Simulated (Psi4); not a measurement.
**Single-point calculation of PH**

The run: single-point calculation of PH, multiplicity 3. Method and program: CISD/6-311++G(3df,3pd), ROHF, ZORA (Psi4 1.11).

The geometry comes from this level: GFN2-xTB.

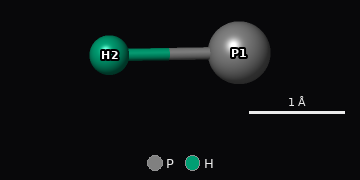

Figure 1. The input geometry (ball-and-stick view, seen at a tilt; atoms are numbered from 1 in the order of the input). Bond lengths as drawn: H–P 1.40 Å.

Key numbers

```tsv
quantity	value
outcome	converged
total energy	−342.667800 hartree
SCF energy	−342.534401 hartree
correlation energy	−0.133399 hartree
basis functions	65
hardware	1 thread of Intel Xeon (Sapphire Rapids), 192 GiB of memory available, shared host
wall time	52 s
peak memory	0.36 GiB
```

Remarks

Settings noted for this run: cachelevel set to 1.

Input (hp.inp)
```
memory 1600 mb

molecule {
  0 3
  P
  H 1 r2

  r2 = 1.39907
  symmetry c1
  no_reorient
  no_com
}

set {
  basis 6-311++G(3df,3pd)
  reference rohf
  freeze_core true
  scf_type pk
  num_roots 2
  calc_s_squared true
  cachelevel 1
  relativistic zora
}

energy('cisd')
print_variables()
```

Command:
```bash
psi4 -i hp.inp -o hp.out -n 1
```

The program's output
```
Psi4 1.11 release

Relativistic analytic gradients are not implemented yet, re-routing to finite differences.

   => Loading Basis Set <=

    Name: 6-311++G(3DF,3PD)
    Role: ORBITAL
    Keyword: BASIS

         ---------------------------------------------------------
                                   SCF
                             ROHF Reference
                        1 Threads,   1525 MiB Core
         ---------------------------------------------------------

  ==> Geometry <==

    Molecular point group: c1
    Full point group: C_inf_v

    Geometry (in Angstrom), charge = 0, multiplicity = 3:

       Center              X                  Y                   Z               Mass
    ------------   -----------------  -----------------  -----------------  -----------------
         P            0.000000000000     0.000000000000    -0.044088423958    30.973761998420
         H            0.000000000000     0.000000000000     1.354981576042     1.007825032230

  Running in c1 symmetry.

  Rotational constants: A = ************  B =      8.82345  C =      8.82345 [cm^-1]
  Rotational constants: A = ************  B = 264520.43241  C = 264520.43241 [MHz]
  Nuclear repulsion =    5.673524669995067

  Charge       = 0
  Multiplicity = 3
  Electrons    = 16
  Nalpha       = 9
  Nbeta        = 7

  ==> Algorithm <==

  SCF Algorithm Type is PK.
  DIIS enabled.
  MOM disabled.
  Fractional occupation disabled.
  Guess Type is SAD.
  Energy threshold   = 1.00e-08
  Density threshold  = 1.00e-08
  Integral threshold = 1.00e-12

  ==> Primary Basis <==

  Basis Set: 6-311++G(3DF,3PD)
    Blend: 6-311++G(3DF,3PD)
    Number of shells: 25
    Number of basis functions: 65
    Number of Cartesian functions: 72
    Spherical Harmonics?: true
    Max angular momentum: 3

  ==> Integral Setup <==

  Using in-core PK algorithm.
   Calculation information:
      Number of atoms:                   2
      Number of AO shells:              25
      Number of primitives:             38
      Number of atomic orbitals:        72
      Number of basis functions:        65

      Integral cutoff                 1.00e-12
      Number of threads:                 1

  Performing in-core PK
  Using 4603170 doubles for integral storage.
  We computed 52961 shell quartets total.
  Whereas there are 52975 unique shell quartets.

  ==> DiskJK: Disk-Based J/K Matrices <==

    J tasked:                  Yes
    K tasked:                  Yes
    wK tasked:                  No
    Memory [MiB]:             1144
    Schwarz Cutoff:          1E-12

 OEINTS: Using relativistic (ZORA) kinetic integrals.

        ____  ____  ___  ___
       /_  / / __ \/ _ \/ _ |
        / /_/ /_/ / , _/ __ |
       /___/\____/_/|_/_/ |_|
      ========================

  ==> ZORA Details <==
    Total number of grid points: 493973
    Total number of batches: 3509
    Using 1 thread(s)

  Minimum eigenvalue in the overlap matrix is 1.5821219183E-03.
  Reciprocal condition number of the overlap matrix is 3.2039295552E-04.
    Using symmetric orthogonalization.

  ==> Pre-Iterations <==

  SCF Guess: Superposition of Atomic Densities via on-the-fly atomic UHF (no occupation information).

   -------------------------
    Irrep   Nso     Nmo
   -------------------------
     A         65      65
   -------------------------
    Total      65      65
   -------------------------

  ==> Iterations <==

                        Total Energy        Delta E     RMS |[F,P]|

   @ROHF iter SAD:  -341.90216855171502   -3.41902e+02   0.00000e+00
   @ROHF iter   1:  -342.52342962257956   -6.21261e-01   2.47713e-03 DIIS
   @ROHF iter   2:  -342.53339992317871   -9.97030e-03   6.11331e-04 DIIS
   @ROHF iter   3:  -342.53420818825902   -8.08265e-04   1.18480e-04 DIIS
   @ROHF iter   4:  -342.53438892433616   -1.80736e-04   3.04701e-05 DIIS
   @ROHF iter   5:  -342.53440059395894   -1.16696e-05   5.04439e-06 DIIS
   @ROHF iter   6:  -342.53440088555408   -2.91595e-07   1.29472e-06 DIIS
   @ROHF iter   7:  -342.53440089988402   -1.43299e-08   2.49439e-07 DIIS
   @ROHF iter   8:  -342.53440090061093   -7.26914e-10   5.83603e-08 DIIS
   @ROHF iter   9:  -342.53440090065658   -4.56453e-11   9.48380e-09 DIIS
  Energy and wave function converged.

  ==> Post-Iterations <==

    Orbital Energies [Eh]
    ---------------------

    Doubly Occupied:

       1A    -80.394157     2A     -7.541851     3A     -5.394725
       4A     -5.394634     5A     -5.394634     6A     -0.778551
       7A     -0.460129

    Singly Occupied:

       8A     -0.158032     9A     -0.158032

    Virtual:

      10A      0.056753    11A      0.081981    12A      0.088889
      13A      0.088889    14A      0.117891    15A      0.208761
      16A      0.310123    17A      0.310123    18A      0.328787
      19A      0.328787    20A      0.368664    21A      0.382547
      22A      0.413066    23A      0.413066    24A      0.607380
      25A      0.607380    26A      0.622841    27A      0.775293
      28A      0.917563    29A      1.108717    30A      1.108717
      31A      1.130553    32A      1.130553    33A      1.234107
      34A      1.572528    35A      1.572528    36A      1.580140
      37A      1.580140    38A      1.668542    39A      1.668542
      40A      1.700943    41A      1.835979    42A      1.835979
      43A      2.214061    44A      2.229394    45A      2.229394
      46A      2.705829    47A      2.873948    48A      3.383867
      49A      3.383867    50A      3.809655    51A      3.809655
      52A      4.376271    53A      4.494691    54A      4.494691
      55A      4.720187    56A      4.720187    57A      5.035140
      58A      7.628816    59A      8.713647    60A      8.713647
      61A      9.448866    62A     14.742059    63A     14.742059
      64A     15.313403    65A    162.940484

    Final Occupation by Irrep:
              A
    DOCC [     7 ]
    SOCC [     2 ]
    NA   [     9 ]
    NB   [     7 ]

  @ROHF Final Energy:  -342.53440090065658

   => Energetics <=

    Nuclear Repulsion Energy =              5.6735246699950670
    One-Electron Energy =                -484.9419948381257655
    Two-Electron Energy =                 136.7340692674741263
    Total Energy =                       -342.5344009006565784

Computation Completed

Properties will be evaluated at   0.000000,   0.000000,   0.000000 [a0]

Properties computed using the SCF density matrix

 Multipole Moments:

 ------------------------------------------------------------------------------------
     Multipole            Electronic (a.u.)      Nuclear  (a.u.)        Total (a.u.)
 ------------------------------------------------------------------------------------

 L = 1.  Multiply by 2.5417464519 to convert [e a0] to [Debye]
 Dipole X            :          0.0000000            0.0000000            0.0000000
 Dipole Y            :         -0.0000000            0.0000000           -0.0000000
 Dipole Z            :         -1.1102055            1.3108184            0.2006128
 Magnitude           :                                                    0.2006128

 ------------------------------------------------------------------------------------

	total time  =          4 seconds =       0.07 minutes
 MINTS: Wrapper to libmints.

   Calculation information:
      Number of threads:                 1
      Number of atoms:                   2
      Number of AO shells:              25
      Number of SO shells:              25
      Number of primitives:             38
      Number of atomic orbitals:        72
      Number of basis functions:        65

      Number of irreps:                  1
      Integral cutoff                 1.00e-12
      Number of functions per irrep: [  65 ]

 OEINTS: Overlap, kinetic, potential, dipole, and quadrupole integrals
         stored in file 35.

      Computing two-electron integrals...done
      Computed 451084 non-zero two-electron integrals.
        Stored in file 33.

         ---------------------------------------------------------
                          Configuration Interaction
                            (a 'D E T C I' module)

         ---------------------------------------------------------

Warning: iopen=0,opentype!=closed. Making iopen=1

   ==> Parameters <==

    EX LEVEL       =        2      H0 BLOCKSIZE  =     1000
    VAL EX LEVEL   =        0      H0 GUESS SIZE =     1000
    H0COUPLINGSIZE =        0      H0 COUPLING   =       NO
    MAXITER        =       24      NUM PRINT     =       20
    NUM ROOTS      =        2      ICORE         =        1
    PRINT LVL      =        1      FCI           =       NO
    R CONV         = 1.00e-04      MIXED         =      YES
    E CONV         = 1.00e-06      MIXED4        =      YES
    R4S            =       NO      REPL OTF      =       NO
    DIAG METHOD    =      SEM      FOLLOW ROOT   =        0
    PRECONDITIONER = DAVIDSON      UPDATE        = DAVIDSON
    S              =   1.0000      Ms0           =       NO
    GUESS VECTOR   =  H0BLOCK      OPENTYPE      = HIGHSPIN
    COLLAPSE SIZE  =        1      HD AVG        = EVANGELISTI
    MAX NUM VECS   =       50      REF SYM       =     AUTO
    IOPEN        =      YES

    EX ALLOW       =  1  1
    STATE AVERAGE  =  0(1.00)

   ==> CI Orbital and Space information <==

    RAS1 LVL      =        3      A RAS3 MAX    =        2
    RAS1 MIN      =        4      B RAS3 MAX    =        2
    A RAS1 LVL    =        3      RAS4 LVL      =       60
    A RAS1 MIN    =        2      A RAS4 MAX    =        0
    A RAS1 MAX    =        4      B RAS4 MAX    =        0
    B RAS1 LVL    =        3      RAS4 MAX      =        0
    B RAS1 MIN    =        0      A RAS34 MAX   =        2
    B RAS1 MAX    =        2      B RAS34 MAX   =        2
    RAS3 LVL      =        4      RAS34 MAX     =        2
    RAS3 MAX      =        2
   ------------------------------------
               Space    Total     A
   ------------------------------------
                 Nso       65    65
                 Nmo       65    65
               Ndocc        7     7
               Nsocc        2     2
   ------------------------------------
              CI Spaces
   ------------------------------------
        Dropped DOCC        5     5
                RAS1        4     4
                RAS2        0     0
                RAS3       56    56
                RAS4        0     0
      Active (total)       60    60
        Dropped UOCC        0     0
   ------------------------------------

   ==> Setting up CI strings <==

    There are 9465 alpha and 1770 beta strings
    The CI space requires 108730 (1.09E+05) determinants and 6 blocks

   ==> Transforming CI integrals <==

	Presorting SO-basis two-electron integrals.
	Sorting File: SO Ints (nn|nn) nbuckets = 1
	Constructing frozen core operators
	Starting first half-transformation.
	Sorting half-transformed integrals.
	First half integral transformation complete.
	Starting second half-transformation.
	Two-electron integral transformation complete.

   ==> Starting CI iterations <==

    H0 Block Eigenvalue = -342.56267021

    Simultaneous Expansion Method (Block Davidson Method)
    Using 2 initial trial vectors

    Computed <S^2> vector 0 =    1.999999999999988

    Computed <S^2> vector 1 =    2.000000000000012

     Iter   Root       Total Energy       Delta E      C RMS

   @CI  0:     0   -342.562670210949   -8.8568E+00   5.2719E-01
   @CI  0:     1   -342.406654868311   -8.7007E+00   5.2257E-01

   @CI  1:     0   -342.664187169850   -1.0152E-01   9.5766E-02
   @CI  1:     1   -342.521719107206   -1.1506E-01   1.1003E-01

   @CI  2:     0   -342.667509094074   -3.3219E-03   2.2640E-02
   @CI  2:     1   -342.527564676295   -5.8456E-03   3.3325E-02

   @CI  3:     0   -342.667769461884   -2.6037E-04   7.4198E-03
   @CI  3:     1   -342.528177430420   -6.1275E-04   1.1735E-02

   @CI  4:     0   -342.667796966952   -2.7505E-05   2.2774E-03
   @CI  4:     1   -342.528266368079   -8.8938E-05   4.8260E-03

   @CI  5:     0   -342.667799380212   -2.4133E-06   7.0302E-04
   @CI  5:     1   -342.528282456205   -1.6088E-05   2.5983E-03

   @CI  6:     0   -342.667799622536   -2.4232E-07   2.2832E-04
   @CI  6:     1   -342.528287404359   -4.9482E-06   1.3025E-03

   @CI  7:     0   -342.667799649402   -2.6866E-08   7.9211E-05 c
   @CI  7:     1   -342.528288581808   -1.1774E-06   5.8057E-04

   @CI  8:     0   -342.667799649402   3.5527E-15   7.9211E-05 c
   @CI  8:     1   -342.528288805710   -2.2390E-07   2.7617E-04

   @CI  9:     0   -342.667799649402   1.7764E-15   7.9211E-05 c
   @CI  9:     1   -342.528288852060   -4.6351E-08   1.0956E-04

   @CI 10:     0   -342.667799649402   -7.1054E-15   7.9211E-05 c
   @CI 10:     1   -342.528288858913   -6.8526E-09   4.1137E-05 c

    Computed <S^2> vector 0 =    1.999999999999990

    Computed <S^2> vector 1 =    2.000000000000010

   ==> Energetics <==

    SCF energy =         -342.534400900656578
    Total CI energy =    -342.667799649402411

   ==> CISD root 0 information <==

    CISD Root 0 energy =  -342.667799649402411

   The 20 most important determinants:

    *   1   -0.961837  (    0,    0)  6AX 7AX 8AA 9AA
    *   2    0.041837  (   23,   26)  6AX 8AA 9AA 15AX
    *   3    0.039269  (   37,    2)  6AA 7AX 8AX 19AA
    *   4   -0.039269  (   33,    4)  6AA 7AX 8AA 9AB 18AA
    *   5   -0.039269  (   38,    4)  6AA 7AX 9AX 19AA
    *   6   -0.039269  (   34,    2)  6AA 7AX 8AB 9AA 18AA
    *   7    0.037127  (  489,    0)  6AX 7AX 18AA 19AA
    *   8    0.032915  (   24,    0)  6AB 7AX 8AA 9AA 15AA
    *   9   -0.028371  (   37,    1)  6AX 7AA 8AX 19AA
    *  10    0.028371  (   33,    3)  6AX 7AA 8AA 9AB 18AA
    *  11    0.028371  (   34,    1)  6AX 7AA 8AB 9AA 18AA
    *  12    0.028371  (   38,    3)  6AX 7AA 9AX 19AA
    *  13   -0.027599  (   27,    2)  6AA 7AB 8AX 9AA 16AA
    *  14   -0.027599  (   31,    4)  6AA 7AB 8AA 9AX 17AA
    *  15    0.024878  (   22,    2)  6AA 7AX 8AB 9AA 15AA
    *  16   -0.024878  (   21,    4)  6AA 7AX 8AA 9AB 15AA
    *  17    0.024169  (   31,   34)  6AX 8AA 9AA 17AX
    *  18    0.024169  (   27,   30)  6AX 8AA 9AA 16AX
    *  19    0.024135  (   43,   46)  6AX 8AA 9AA 20AX
    *  20    0.023742  (  382,    0)  6AX 7AB 8AA 15AA 17AA

   ==> CISD root 1 information <==

    CISD Root 1 energy =  -342.528288858912902

   The 20 most important determinants:

    *   1    0.943347  (    0,    3)  6AX 7AA 8AA 9AX
    *   2    0.080816  (    0,    1)  6AX 7AA 8AX 9AA
    *   3   -0.075924  (    0,    4)  6AA 7AX 8AA 9AX
    *   4   -0.058089  (   33,    0)  6AX 7AX 8AA 18AA
    *   5   -0.058089  (   38,    0)  6AX 7AX 9AA 19AA
    *   6    0.052164  (   23,    4)  6AA 7AB 8AA 9AX 15AA
    *   7    0.047561  (   26,    4)  6AA 7AX 9AX 16AA
    *   8   -0.045105  (   29,    4)  6AA 7AX 8AA 9AB 17AA
    *   9   -0.040411  (   29,   34)  6AX 7AA 8AA 17AX
    *  10   -0.040266  (    0,   18)  6AX 7AA 8AA 9AA 13AB
    *  11   -0.039894  (   33,   38)  6AX 7AA 8AA 18AX
    *  12   -0.039894  (   37,   42)  6AX 7AA 8AA 19AX
    *  13    0.035607  (   37,    5)  6AA 7AA 8AX 9AB 19AA
    *  14   -0.035607  (   34,    5)  6AA 7AA 8AB 9AX 18AA
    *  15   -0.035101  (  489,    3)  6AX 7AA 9AB 18AA 19AA
    *  16   -0.033519  (    0,   58)  6AX 7AA 8AA 9AA 23AB
    *  17   -0.033310  (   31,    0)  6AX 7AB 8AA 9AA 17AA
    *  18    0.030779  (   67,    3)  6AX 8AA 9AX 26AA
    *  19   -0.029914  (   43,    4)  6AA 7AB 8AA 9AX 20AA
    *  20   -0.029796  (   19,    4)  6AA 7AB 8AA 9AX 14AA

		 "A good bug is a dead bug"

			 - Starship Troopers

		 "I didn't write FORTRAN.  That's the problem."

  Variable Map:
  ----------------------------------------------------------------------------
  "CI CORRELATION ENERGY"        =>      -0.133398748746
  "CI ROOT 0 CORRELATION ENERGY" =>      -0.133398748746
  "CI ROOT 0 TOTAL ENERGY"       =>    -342.667799649402
  "CI ROOT 1 CORRELATION ENERGY" =>       0.006112041744
  "CI ROOT 1 TOTAL ENERGY"       =>    -342.528288858913
  "CI TOTAL ENERGY"              =>    -342.667799649402
  "CISD CORRELATION ENERGY"      =>      -0.133398748746
  "CISD TOTAL ENERGY"            =>    -342.667799649402
  "CURRENT CORRELATION ENERGY"   =>      -0.133398748746
  "CURRENT ENERGY"               =>    -342.667799649402
  "CURRENT REFERENCE ENERGY"     =>    -342.534400900657
  "DD SOLVATION ENERGY"          =>       0.000000000000
  "DETCI AVG DVEC NORM"          =>       0.000079211136
  "HF KINETIC ENERGY"            =>     343.953036728890
  "HF POTENTIAL ENERGY"          =>    -686.487437629547
  "HF TOTAL ENERGY"              =>    -342.534400900657
  "HF VIRIAL RATIO"              =>       1.995875495557
  "MCSCF TOTAL ENERGY"           =>    -342.667799649402
  "NUCLEAR REPULSION ENERGY"     =>       5.673524669995
  "ONE-ELECTRON ENERGY"          =>    -484.941994838126
  "PCM POLARIZATION ENERGY"      =>       0.000000000000
  "PE ENERGY"                    =>       0.000000000000
  "SCF ITERATION ENERGY"         =>    -342.534400900657
  "SCF ITERATIONS"               =>       9.000000000000
  "SCF TOTAL ENERGY"             =>    -342.534400900657
  "TWO-ELECTRON ENERGY"          =>     136.734069267474

  Array Variable Map:
  ----------------------------------------------------------------------------
  "CURRENT DIPOLE"               =>       0.000000000000 ... 0.200612849925 1 by 3
  "SCF DIPOLE"                   =>       0.000000000000 ... 0.200612849925 1 by 3
  "SCF TOTAL ENERGIES"           =>    -341.902168551715 ... -342.534400900657 1 by 10

    Psi4 run time: 0:00:49.88
```
